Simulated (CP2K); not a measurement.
# SiH2O2F2 (SMILES O[Si](O)(F)F): PBE/DZVP-MOLOPT-SR-GTH (core potential)

Aim: the vertical singlet–triplet gap of SiH2O2F2 at PBE/DZVP-MOLOPT-SR-GTH (core potential), from 2 runs. 

The results are computed with CP2K 2026.2.

2 further runs of the same task are left out: 1 that didn't finish, 1 set aside as unsound or not needed.

### 1 The system as given

The species is SiH2O2F2 (7 atoms), meant as a singlet with charge 0. As SMILES, `O[Si](O)(F)F`. Geometry: relaxed at PBE0-D4/def2-TZVP. This is one conformer, not always the lowest.

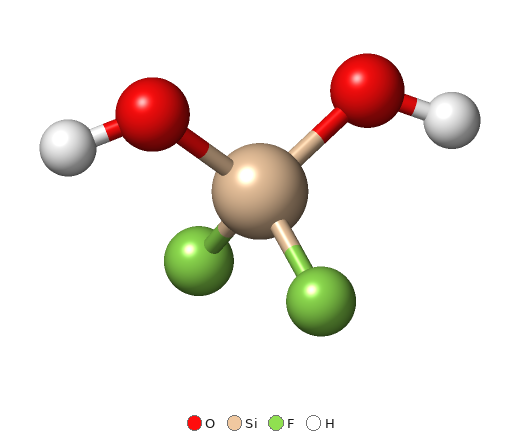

The structure, seen from a chosen angle (oxygen red, silicon light orange, fluorine green, hydrogen white).

### 2 The energy at PBE/DZVP-MOLOPT-SR-GTH (core potential)

Contents of qs.inp:

```
&GLOBAL
   PROJECT_NAME qs
   RUN_TYPE ENERGY
   PRINT_LEVEL MEDIUM
&END GLOBAL
&FORCE_EVAL
   METHOD QUICKSTEP
   &DFT
      BASIS_SET_FILE_NAME BASIS_MOLOPT
      POTENTIAL_FILE_NAME GTH_POTENTIALS
      &QS
         METHOD GPW
         EPS_DEFAULT 1.0E-10
      &END QS
      &MGRID
         CUTOFF 400
         REL_CUTOFF 50
         NGRIDS 4
      &END MGRID
      ! cluster boundary conditions
      &POISSON
         PERIODIC NONE
         POISSON_SOLVER MULTIPOLE
      &END POISSON
      &SCF
         SCF_GUESS ATOMIC
         EPS_SCF 1.0E-06
         MAX_SCF 80
         ADDED_MOS 3
         &DIAGONALIZATION
            ALGORITHM STANDARD
         &END DIAGONALIZATION
         &MIXING
            METHOD BROYDEN_MIXING
            ALPHA 0.3
            NBUFFER 8
         &END MIXING
      &END SCF
      ! exchange and correlation
      &XC
         &XC_FUNCTIONAL PBE
         &END XC_FUNCTIONAL
      &END XC
      &PRINT
         &MOMENTS
            PERIODIC F
            REFERENCE COM
            MAX_MOMENT 1
         &END MOMENTS
         &MO ON
            ENERGIES T
            OCCUPATION_NUMBERS T
            NDIGITS 6
            &EACH
               QS_SCF 0
            &END EACH
            ADD_LAST NUMERIC
         &END MO
         &HIRSHFELD OFF
         &END HIRSHFELD
      &END PRINT
   &END DFT
   ! atoms, cell and kinds
   &SUBSYS
      &CELL
         ABC 10.8 9.4 9.1
         PERIODIC NONE
      &END CELL
      &COORD
         SCALED T
         O    0.39048148   0.55417553   0.61684615
         Si   0.49343519   0.50503723   0.49950549
         O    0.61679630   0.46583511   0.59005495
         F    0.44969444   0.37263298   0.40540659
         F    0.51650000   0.62736702   0.38315385
         H    0.32508333   0.61571809   0.58516484
         H    0.67491667   0.40073936   0.54778022
      &END COORD
      &KIND O
         BASIS_SET DZVP-MOLOPT-SR-GTH-q6
         POTENTIAL GTH-PBE-q6
      &END KIND
      &KIND Si
         BASIS_SET DZVP-MOLOPT-SR-GTH-q4
         POTENTIAL GTH-PBE-q4
      &END KIND
      &KIND F
         BASIS_SET DZVP-MOLOPT-SR-GTH-q7
         POTENTIAL GTH-PBE-q7
      &END KIND
      &KIND H
         BASIS_SET DZVP-MOLOPT-SR-GTH-q1
         POTENTIAL GTH-PBE-q1
      &END KIND
   &END SUBSYS
&END FORCE_EVAL
```

The run is started by

```
$ OMP_NUM_THREADS=1 cp2k.psmp -i qs.inp > qs.out 2>&1
```

What it wrote:

```text
CP2K| version string:                                       CP2K version 2026.2
[...]
 GLOBAL| Method name                                                        CP2K
[...]
 GLOBAL| Run type                                                         ENERGY
[...]
 DFT| Spin restricted Kohn-Sham (RKS) calculation                            RKS
 DFT| Multiplicity                                                             1
[...]
 DFT| Charge                                                                   0
[...]
 FUNCTIONAL| PBE:
 QS| Method:                                                                 GPW
[...]
 QS| Density cutoff [a.u.]:                                                200.0
[...]
 QS| Relative density cutoff [a.u.]:                                        25.0
[...]
                             - Atoms:                                          7
[...]
                             - Spherical basis functions:                     75
[...]
 Number of electrons:                                                         32
[...]
     1 NoMix/Diag. 0.30E+00    2.1     1.57135952       -85.5531072578 -8.56E+01
[...]
    20 Broy./Diag. 0.30E+00    3.4     0.00000037       -85.8664840000  6.80E-06
  *** SCF run converged in    20 steps ***
[...]
  Overlap energy of the core charge distribution:               0.00000011098333
  Self energy of the core charge distribution:               -224.75621994860322
  Core Hamiltonian energy:                                     63.77797975140170
  Hartree energy:                                              93.57588661558007
  Exchange-correlation energy:                                -18.46413052938673
  Total energy:                                               -85.86648400002485
[...]
                     Mulliken Population Analysis
 #  Atom  Element  Kind  Atomic population                           Net charge
       1     O        1          6.330605                             -0.330605
       2     Si       2          3.066472                              0.933528
       3     O        1          6.330800                             -0.330800
       4     F        3          7.296121                             -0.296121
       5     F        3          7.296079                             -0.296079
       6     H        4          0.839981                              0.160019
       7     H        4          0.839942                              0.160058
 # Total charge                             32.000000                  0.000000
[...]
  Dipole moment [Debye]
    X= -0.2782872E-01 Y= -0.1367524E-01 Z= -0.2556210E+00  Total=      0.2574947
 ENERGY| Total FORCE_EVAL ( QS ) energy [hartree]            -85.866484000024855
[...]
```

It took 58 s on 1 thread of Intel Xeon at 2.70GHz, shared host; peak memory 1.4 GiB.

### 3 The triplet

Contents of calc.inp:

```
&global
 project calc
 run_type ENERGY
 print_level MEDIUM
&end global

&force_eval
 method Quickstep
 &dft
  basis_set_file_name BASIS_MOLOPT
  potential_file_name GTH_POTENTIALS
  multiplicity 3
  uks T
  &qs
   method GPW
   eps_default 1.0E-10
  &end qs
  &mgrid
   cutoff 400
   rel_cutoff 50
   ngrids 4
  &end mgrid
  &poisson
   periodic NONE
   poisson_solver MULTIPOLE
  &end poisson
  &scf
   scf_guess ATOMIC
   eps_scf 1.0E-05
   max_scf 40
   &ot
    minimizer DIIS
    preconditioner FULL_ALL
   &end ot
   &outer_scf
    eps_scf 1.0E-05
    max_scf 2
   &end outer_scf
  &end scf
  &xc
   &xc_functional PBE
   &end xc_functional
  &end xc
  &print
   &moments
    periodic F
    reference COM
    max_moment 1
   &end moments
   &mo_cubes
    nlumo 2
    nhomo -1
    write_cube F
   &end mo_cubes
   &hirshfeld OFF
   &end hirshfeld
  &end print
 &end dft
 &subsys
  &cell
   abc 10.8 9.4 9.1
   periodic NONE
  &end cell
  &coord
   O     -1.123000     0.443800     0.890500
   Si    -0.011100    -0.018100    -0.177300
   O      1.321200    -0.386600     0.646700
   F     -0.483500    -1.262700    -1.033600
   F      0.238000     1.131800    -1.236100
   H     -1.829300     1.022300     0.602200
   H      1.948900    -0.998500     0.262000
  &end coord
  &topology
   &center_coordinates
   &end center_coordinates
  &end topology
  &kind O
   basis_set DZVP-MOLOPT-SR-GTH-q6
   potential GTH-PBE-q6
  &end kind
  &kind Si
   basis_set DZVP-MOLOPT-SR-GTH-q4
   potential GTH-PBE-q4
  &end kind
  &kind F
   basis_set DZVP-MOLOPT-SR-GTH-q7
   potential GTH-PBE-q7
  &end kind
  &kind H
   basis_set DZVP-MOLOPT-SR-GTH-q1
   potential GTH-PBE-q1
  &end kind
 &end subsys
&end force_eval
```

The run is started by

```
$ OMP_NUM_THREADS=1 cp2k.psmp -i calc.inp > calc.out 2>&1
```

What it wrote, cut to the lines that bear on the results:

```text
CP2K| version string:                                       CP2K version 2026.2
[...]
 GLOBAL| Method name                                                        CP2K
[...]
 GLOBAL| Run type                                                         ENERGY
[...]
 DFT| Spin unrestricted (spin-polarized) Kohn-Sham calculation               UKS
 DFT| Multiplicity                                                             3
[...]
 DFT| Charge                                                                   0
[...]
 FUNCTIONAL| PBE:
 QS| Method:                                                                 GPW
[...]
 QS| Density cutoff [a.u.]:                                                200.0
[...]
 QS| Relative density cutoff [a.u.]:                                        25.0
[...]
                             - Atoms:                                          7
[...]
                             - Spherical basis functions:                     75
[...]
 Number of electrons:                                                         17
[...]
     1 OT DIIS     0.15E+00    3.7     0.10630138       -82.4493454062 -8.24E+01
[...]
    22 OT DIIS     0.15E+00    4.3     0.00000650       -85.5177292277 -1.66E-07
  *** SCF run converged in    22 steps ***
[...]
  Overlap energy of the core charge distribution:               0.00000011098343
  Self energy of the core charge distribution:               -224.75621994860322
  Core Hamiltonian energy:                                     64.12091890886813
  Hartree energy:                                              93.52763608866965
  Exchange-correlation energy:                                -18.41006438757004
  Total energy:                                               -85.51772922765204
[...]
                     Mulliken Population Analysis
 #  Atom  Element  Kind  Atomic population (alpha,beta) Net charge  Spin moment
       1     O        1         3.280159     2.826379    -0.106538     0.453780
       2     Si       2         2.101421     1.398868     0.499711     0.702552
       3     O        1         3.279480     2.828641    -0.108121     0.450839
       4     F        3         3.661435     3.604854    -0.266289     0.056580
[...]
  Dipole moment [Debye]
    X=  0.1929657E-01 Y= -0.2174762E-02 Z=  0.1024764E+00  Total=      0.1043001
[...]
 HOMO - LUMO gap [eV] :    0.168692
 ENERGY| Total FORCE_EVAL ( QS ) energy [hartree]            -85.517729227652040
[...]
```

Run time: 7 min. Hardware: 1 thread of Intel Xeon at 2.70GHz, shared host; peak memory 1.1 GiB.

### 4 Outcome

At PBE/DZVP-MOLOPT-SR-GTH (core potential):

```
                                        quantity         value
                           singlet: total energy  -85.86648 Eh
                          singlet: dipole moment        0.26 D
                            singlet: HOMO energy      -8.51 eV
                            singlet: LUMO energy       1.23 eV
                          singlet: HOMO–LUMO gap       9.74 eV
                           triplet: total energy  -85.51773 Eh
                          triplet: dipole moment        0.10 D
     triplet: HOMO energy (highest over α and β)       0.39 eV
                                   triplet: ⟨S²⟩         2.005
vertical energy of the triplet above the singlet      9.490 eV
```

At this shape the triplet lies 9.49 eV (219 kcal/mol) above the singlet.
